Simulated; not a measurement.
# Calculations on CH11N3Si2

Part 1: Relaxation

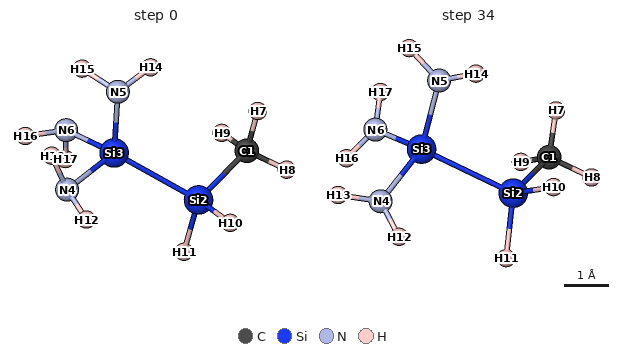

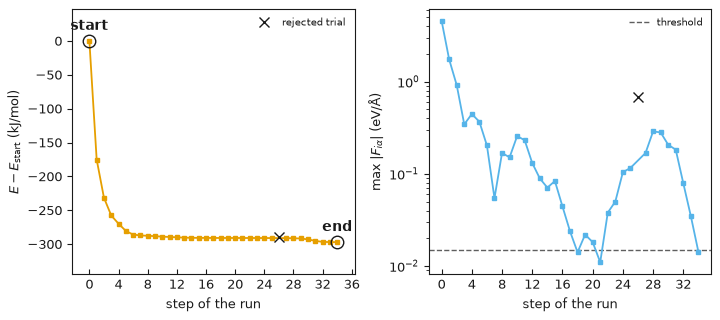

First and last geometry of a relaxation of CH11N3Si2, with the history of the run. The picture is a ball-and-stick view, seen at a tilt.

The run was meant to prepare an end point of a later path (torsion) calculation, from a guessed geometry; whether the relaxed structure still is that end point isn't judged here.

These are results of RKS PBE0/6-31G, not measurements.

Input file:
```yaml
crystal:
  periodic: [false, false, false]
  atoms:
    - { symbol: C, position_ang: [0.1912, -1.8634, -1.864] }
    - { symbol: Si, position_ang: [0.8983, -1.3687, -0.2545] }
    - { symbol: Si, position_ang: [-0.0971, 0.5424, 0.528] }
    - { symbol: "N", position_ang: [0.5761, 1.2729, 1.9353] }
    - { symbol: "N", position_ang: [-0.0944, 1.9202, -0.4086] }
    - { symbol: "N", position_ang: [-1.6816, 0.5706, 0.9637] }
    - { symbol: H, position_ang: [0.3131, -1.0264, -2.6159] }
    - { symbol: H, position_ang: [0.6311, -2.7158, -2.2818] }
    - { symbol: H, position_ang: [-0.9291, -1.9785, -1.7371] }
    - { symbol: H, position_ang: [2.3709, -1.172, -0.4036] }
    - { symbol: H, position_ang: [0.7041, -2.4842, 0.7326] }
    - { symbol: H, position_ang: [1.5076, 1.0479, 2.0729] }
    - { symbol: H, position_ang: [0.4585, 2.2882, 1.7217] }
    - { symbol: H, position_ang: [-0.2494, 1.6829, -1.3501] }
    - { symbol: H, position_ang: [-0.9757, 2.3727, -0.1513] }
    - { symbol: H, position_ang: [-1.7306, 1.2268, 1.7771] }
    - { symbol: H, position_ang: [-1.912, -0.316, 1.3758] }
basis:
  gaussian: { orbitals: "6-31G" }
hamiltonian:
  xc: pbe0
relax:
  f_tol: 0.015
  max_steps: 40
```

Launched with:
```bash
dft run input.yaml --threads 1 --pin off --max-ram 2048MiB --backend cpu --events-out ev --progress --plain --runs-dir out
```

Q: Did the run converge, and what did it change?

A: It converged. The largest move after the best rigid fit is that of H17, 1.54 Å. Largest moves by element: H 1.54 Å, C 0.39 Å, Si 0.36 Å, N 0.33 Å. Near-neighbour distances that change, for instance: Si3–N6 1.644 → 1.761 Å, Si3–N5 1.666 → 1.764 Å, C1–Si2 1.826 → 1.919 Å, Si2–Si3 2.292 → 2.367 Å. Bond angles that change, for instance: N4–Si3–N5 96.2° → 121.1°, Si3–N4–H13 101.6° → 122.3°, Si3–N5–H15 102.9° → 121.7°. Among other motions, groups turn about Si2–Si3 by about 25°. The energy falls by 297.0 kJ/mol in 33 accepted moves (34 points after the start). The largest force component goes from 4.6 to 0.014 eV/Å. The line search rejected the trial step at point 26 of the run, counted from 0. The forces were under the threshold at step 18 (counted from 0), but the run went on from there.

```json
{"step": "0", "E − E(0), kJ/mol": "0.00", "largest force component, eV/Å": "4.5819", "note": ""}
{"step": "1", "E − E(0), kJ/mol": "-175.02", "largest force component, eV/Å": "1.7476", "note": ""}
{"step": "2", "E − E(0), kJ/mol": "-231.46", "largest force component, eV/Å": "0.9199", "note": ""}
{"step": "3", "E − E(0), kJ/mol": "-257.64", "largest force component, eV/Å": "0.3449", "note": ""}
{"step": "4", "E − E(0), kJ/mol": "-269.75", "largest force component, eV/Å": "0.4464", "note": ""}
{"step": "5", "E − E(0), kJ/mol": "-280.41", "largest force component, eV/Å": "0.3687", "note": ""}
{"step": "6", "E − E(0), kJ/mol": "-285.86", "largest force component, eV/Å": "0.2034", "note": ""}
{"step": "7", "E − E(0), kJ/mol": "-287.08", "largest force component, eV/Å": "0.0545", "note": ""}
{"step": "8", "E − E(0), kJ/mol": "-287.60", "largest force component, eV/Å": "0.1688", "note": ""}
{"step": "9", "E − E(0), kJ/mol": "-288.17", "largest force component, eV/Å": "0.1511", "note": ""}
{"step": "10", "E − E(0), kJ/mol": "-288.88", "largest force component, eV/Å": "0.2573", "note": ""}
{"step": "11", "E − E(0), kJ/mol": "-289.36", "largest force component, eV/Å": "0.2318", "note": ""}
{"step": "13", "E − E(0), kJ/mol": "-290.36", "largest force component, eV/Å": "0.0894", "note": ""}
{"step": "14", "E − E(0), kJ/mol": "-290.61", "largest force component, eV/Å": "0.0710", "note": ""}
{"step": "15", "E − E(0), kJ/mol": "-290.70", "largest force component, eV/Å": "0.0837", "note": ""}
{"step": "16", "E − E(0), kJ/mol": "-290.80", "largest force component, eV/Å": "0.0444", "note": ""}
{"step": "18", "E − E(0), kJ/mol": "-290.84", "largest force component, eV/Å": "0.0141", "note": ""}
{"step": "19", "E − E(0), kJ/mol": "-290.86", "largest force component, eV/Å": "0.0219", "note": ""}
{"step": "20", "E − E(0), kJ/mol": "-290.87", "largest force component, eV/Å": "0.0182", "note": ""}
{"step": "21", "E − E(0), kJ/mol": "-290.88", "largest force component, eV/Å": "0.0110", "note": ""}
{"step": "23", "E − E(0), kJ/mol": "-290.91", "largest force component, eV/Å": "0.0501", "note": ""}
{"step": "24", "E − E(0), kJ/mol": "-290.94", "largest force component, eV/Å": "0.1044", "note": ""}
{"step": "25", "E − E(0), kJ/mol": "-290.98", "largest force component, eV/Å": "0.1161", "note": ""}
{"step": "26", "E − E(0), kJ/mol": "-289.91", "largest force component, eV/Å": "0.6788", "note": "rejected"}
{"step": "28", "E − E(0), kJ/mol": "-291.28", "largest force component, eV/Å": "0.2891", "note": ""}
{"step": "29", "E − E(0), kJ/mol": "-291.60", "largest force component, eV/Å": "0.2819", "note": ""}
{"step": "30", "E − E(0), kJ/mol": "-292.98", "largest force component, eV/Å": "0.2072", "note": ""}
{"step": "31", "E − E(0), kJ/mol": "-295.11", "largest force component, eV/Å": "0.1831", "note": ""}
{"step": "33", "E − E(0), kJ/mol": "-296.90", "largest force component, eV/Å": "0.0348", "note": ""}
{"step": "34", "E − E(0), kJ/mol": "-296.99", "largest force component, eV/Å": "0.0142", "note": ""}
```

Part 2: Relaxation

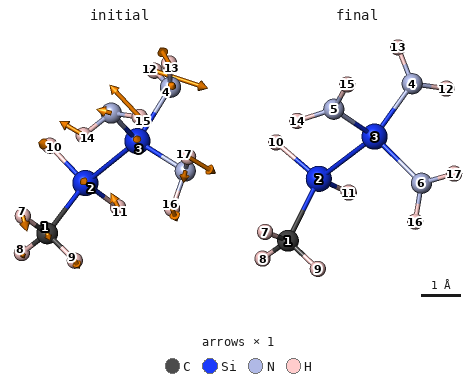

The structure of CH11N3Si2 before (left) and after (right) a relaxation, at one scale. The orange arrows give the displacements, at their true length.

A ball-and-stick model, seen from a free direction.

The run was meant to prepare an end point of a later path (torsion) calculation, from a guessed geometry; whether the relaxed structure still is that end point isn't judged here.

Theory: RKS PBE0/6-31G. Settings: no spin polarisation; force threshold 0.015 eV/Å; at most 40 steps.

> Describe what moved and what it gained.

The energy falls by 85.2 kcal/mol in 19 accepted moves (20 points after the start). The largest force component goes from 5.9 to 0.0039 eV/Å. The line search rejected the trial step at point 13 of the run, counted from 0. The atom that moves furthest after the best rigid fit is H12 (1.55 Å). By element the largest moves are H 1.55 Å, N 0.42 Å, Si 0.24 Å, C 0.22 Å. Near-neighbour distances that change, for instance: Si3–N6 1.644 → 1.763 Å, C1–Si2 1.826 → 1.923 Å, Si3–N5 1.666 → 1.763 Å, Si2–Si3 2.292 → 2.368 Å. Among the angles between lasting bonds that change: N5–Si3–N6 97.8° → 120.9°, Si3–N4–H13 101.6° → 121.7°, Si3–N5–H15 102.9° → 122.0°. The run took 2.1 min on 1 thread of Arm Neoverse V2, on a shared host, peak memory 0.23 GiB.

Part 3: Path

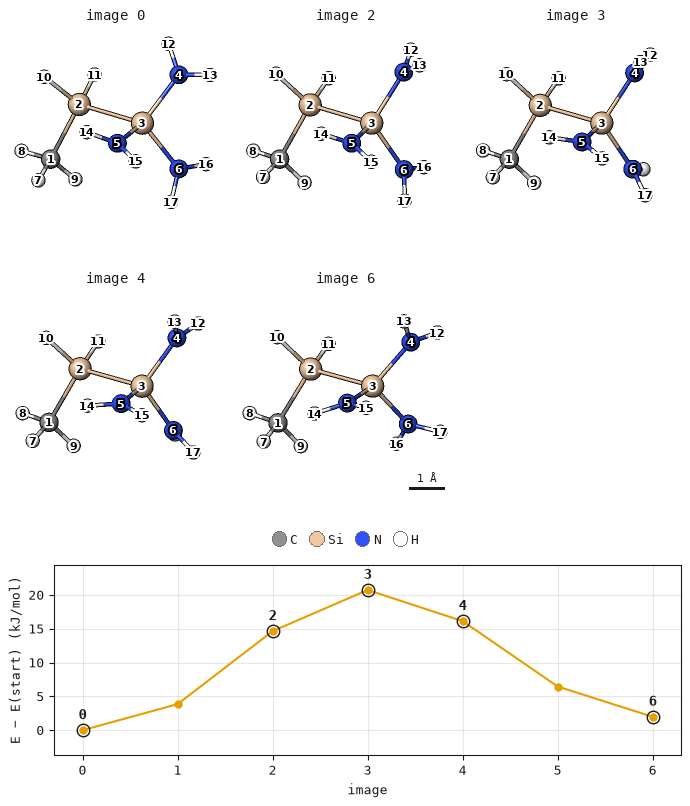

A search for the minimum-energy path of CH$_{11}$N$_{3}$Si$_{2}$ by the nudged elastic band. Images are numbered from 0 (start) to 6 (end). A ball-and-stick model, seen at a tilt.

Level of theory: RKS PBE0/6-31G. Settings: 5 movable images; climbing image; force threshold 0.05 eV/Å; iteration limit 49; starting path by image-dependent pair potential.

Q: Describe the mechanism and the energy profile.

A: The highest point, image 3, lies 20.7 kJ/mol above the start and 18.8 kJ/mol above the end; the end is at +2.0 kJ/mol relative to the start. The motion is a rotation about the Si3–N6 bond by about 110°, with a turn of about 105° about Si3–N4, with a turn of about 40° about Si3–N5. No bond forms or breaks between the ends. Among the angles between lasting bonds that change up to the highest image: N4–Si3–N5 121.1° → 106.5°, Si2–Si3–N6 119.3° → 107.5°. The band converged in 7 iterations. The largest component of the band force went from 1.1 to 0.046 eV/Å. The climbing image converged on the top of the path. Its vibrational analysis gives 2 imaginary modes over 30i cm⁻¹, so it isn't confirmed as a transition state.
